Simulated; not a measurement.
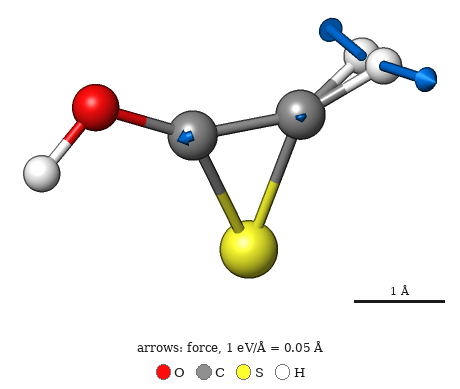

Starting geometry of C₂H₃OS (charge +1) with the computed forces as blue arrows. A ball-and-stick model, seen at a tilt.



The calculation used RKS PBE-D4/def2-SVP.

Input file:
```yaml
crystal:
  periodic: [false, false, false]
  atoms:
    - {symbol: O, position_ang: [-1.469107, -0.710997, -0.481829]}
    - {symbol: C, position_ang: [-0.325259, -0.361910, -0.033635]}
    - {symbol: C, position_ang: [0.556411, -0.274804, 0.893053]}
    - {symbol: S, position_ang: [1.114004, 0.653889, -0.544661]}
    - {symbol: H, position_ang: [-1.543898, -0.734633, -1.448861]}
    - {symbol: H, position_ang: [0.973561, -0.489896, 1.863636]}
    - {symbol: H, position_ang: [0.795925, 0.020432, 1.882532]}
basis:
  gaussian: {orbitals: def2-SVP}
total_charge: 1
hamiltonian: {xc: pbe, dispersion: d4}
relax: {f_tol: 0.03, max_steps: 250}
```

Run as
```bash
dft run in.yaml --threads 2 --pin off --events-out ev --progress --plain --max-ram 4352MiB
```

Is this structure relaxed? If not, where do the atoms go?

It isn't relaxed: the largest force vector, on H atoms, is 24.02 eV/Å. The final displacements follow the starting forces only in part (cosine between the two patterns 0.80). The energy falls by 764.9 kJ/mol in 10 geometry steps. The largest force component goes from 22 to 0.013 eV/Å. The largest move after the best rigid fit is that of H6, 0.73 Å. Largest moves by element: H 0.73 Å, C 0.26 Å, O 0.17 Å, S 0.11 Å. Among the contacts that change: H6–H7 0.541 → 1.885 Å, C2–S4 1.834 → 1.661 Å, C2–C3 1.282 → 1.445 Å, C3–S4 1.800 → 1.934 Å. Bonds break: H6–H7 (0.54 → 1.89 Å). Bond angles that change, for instance: H6–C3–H7 29.3° → 116.8°, C2–C3–H6 154.6° → 119.6°, C2–C3–H7 148.1° → 119.6°. Among other motions, torsion angles change about O1–C2 by about 20°. Cost: 10 s on 2 threads of Arm Neoverse V2, with other jobs on the host.
